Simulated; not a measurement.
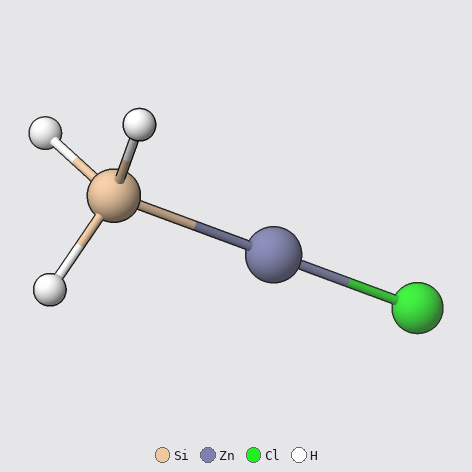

The picture shows the input geometry.

The calculation was set up as follows.

```yaml
crystal:
  periodic: [false, false, false]
  atoms:
    - {symbol: Si, position_ang: [-0.659081, 0.402370, -0.393852]}
    - {symbol: Zn, position_ang: [1.132929, -0.707513, 0.644593]}
    - {symbol: Cl, position_ang: [2.746170, -1.708103, 1.580184]}
    - {symbol: H, position_ang: [-0.479822, 0.419711, -1.870622]}
    - {symbol: H, position_ang: [-1.945104, -0.279835, -0.087269]}
    - {symbol: H, position_ang: [-0.752992, 1.809269, 0.080765]}
basis:
  gaussian: {orbitals: "6-31G*"}
hamiltonian: {xc: {name: BLYP}, dispersion: d4}
md: {timestep: 2 fs, n_steps: 20, ensemble: nve, temperature: 500, initial_velocities: maxwell_boltzmann, seed: 407}
```

Command:

```sh
dft run in.yaml --threads 2 --pin off --events-out ev --progress --plain --max-ram 4352MiB
```

Output (its end):

```
mean field -68861.92176626 eV, -2530.6289486229 hartree, gradient 1.2e-5 eV, S^2 0.000000; 0 other end points of the search recorded, 0 dependent functions left out
the calculation of the forces begins
reference -68861.92210539 eV, -2530.6289610860 hartree; 32, 32 occupied and 48, 48 virtual orbitals, 951 factors
md step    19: t =    38.00 fs  T =   380.5 K  F+E_penalty+E_count = -68862.16435707 eV  E_kin = 0.196709 eV  conserved = -68861.96764776 eV  (26 SCF iters, 5 dispersion substeps)
these checks for a lower state are left out or cut short: starts, cluster_reference, orbital_swaps, neighbouring_geometries, increment
951 factors; their error is unknown
mean field -68861.88323931 eV, -2530.6275327839 hartree, gradient 1.3e-5 eV, S^2 0.000000; 0 other end points of the search recorded, 0 dependent functions left out
the calculation of the forces begins
reference -68861.88357938 eV, -2530.6275452812 hartree; 32, 32 occupied and 48, 48 virtual orbitals, 951 factors
951 factors; their error is unknown
mean field -68861.88323931 eV, -2530.6275327839 hartree, gradient 1.3e-5 eV, S^2 0.000000; 1 other end points of the search recorded, 0 dependent functions left out
the calculation of the forces begins
reference -68861.88357938 eV, -2530.6275452812 hartree; 32, 32 occupied and 48, 48 virtual orbitals, 951 factors
md step    20: t =    40.00 fs  T =   310.1 K  F+E_penalty+E_count = -68862.12606310 eV  E_kin = 0.160326 eV  conserved = -68861.96573666 eV  (25 SCF iters, 5 dispersion substeps)
Total energy: -68862.12640316 eV, -2530.6364688905 hartree
Atom 0 at    -0.501077     0.417949    -0.384832 Å, force    -1.465317     0.565038     0.701824 eV/Å
Atom 1 at     1.026999    -0.774311     0.673289 Å, force     0.747093    -0.388849     0.396709 eV/Å
Atom 2 at     2.798961    -1.605022     1.518804 Å, force    -0.048951    -0.054649     0.031310 eV/Å
Atom 3 at    -0.165380     0.484741    -1.806862 Å, force    -0.029019    -0.041117    -0.697419 eV/Å
Atom 4 at    -1.949519    -0.127023    -0.141815 Å, force     0.874837     0.394991    -0.305575 eV/Å
Atom 5 at    -0.451173     1.864732     0.117623 Å, force    -0.078644    -0.475415    -0.126849 eV/Å
Dipole moment:    -0.403269     0.127544    -0.182297 e Å
```

Self-consistency was reached.

The calculation behind this (6 atoms in its input) needed 27 s of wall time on 2 threads of Arm Neoverse V2. The host was shared with other jobs. The program was a development build.
